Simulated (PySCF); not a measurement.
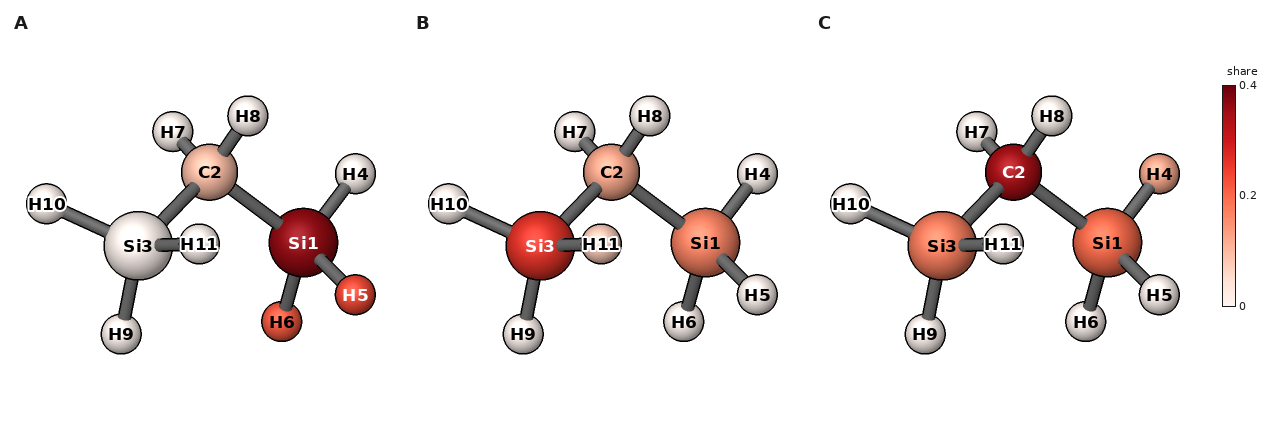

Each panel colours the atoms by their Löwdin share in one orbital (up to four of the largest shares; other atoms are shown as zero). Geometry: a frame of a GFN2-xTB molecular-dynamics simulation, not a minimum. Computed with PBE0/def2-SVPD (PySCF 2.14.0).

**The panels show the HOMO−1, HOMO, LUMO, in some order. Which is which?**

A: HOMO−1, −9.04 eV; Si1 0.36, H5 0.23, H6 0.22, C2 0.09
B: LUMO, −0.01 eV; Si3 0.26, Si1 0.17, C2 0.12, H11 0.07
C: HOMO, −8.33 eV; C2 0.34, Si1 0.20, Si3 0.17, H4 0.12

Time and hardware: the TDDFT PBE0/def2-SVPD run behind this (11 atoms in its input) took 6.5 s (wall time) on one thread of Intel Xeon 6985P-C, with a peak memory of 0.57 GiB. The host was shared, so the time is rough.
